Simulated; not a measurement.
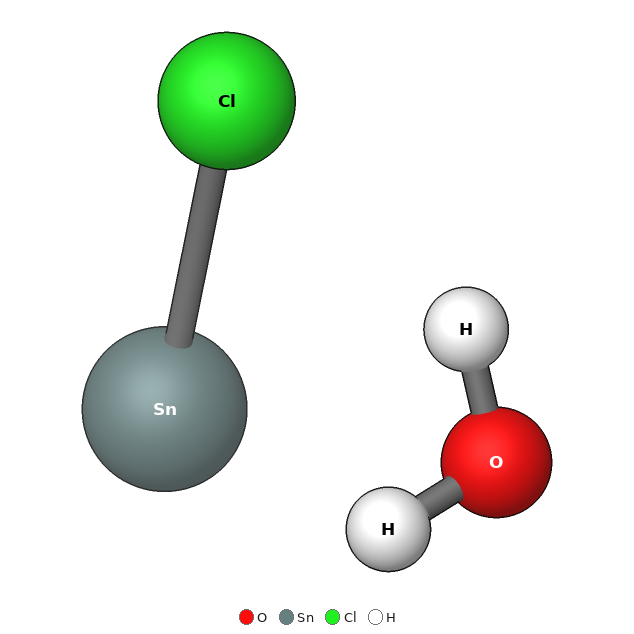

The species has charge −1 and is a spin singlet. Computed geometry: PBE0-D4/def2-TZVPD optimisation. No frequency run is at hand to confirm it as a minimum. Method: RHF-CCSD(T), frozen core/def2-TZVPPD, core potentials on Sn.

**Give the T1 diagnostic at this level.**

0.015.

The CCSD(T)/def2-TZVPPD run behind this (5 atoms in its input) needed 78 s on 2 threads of Arm Neoverse V2. The host was shared, and the program was a development build.
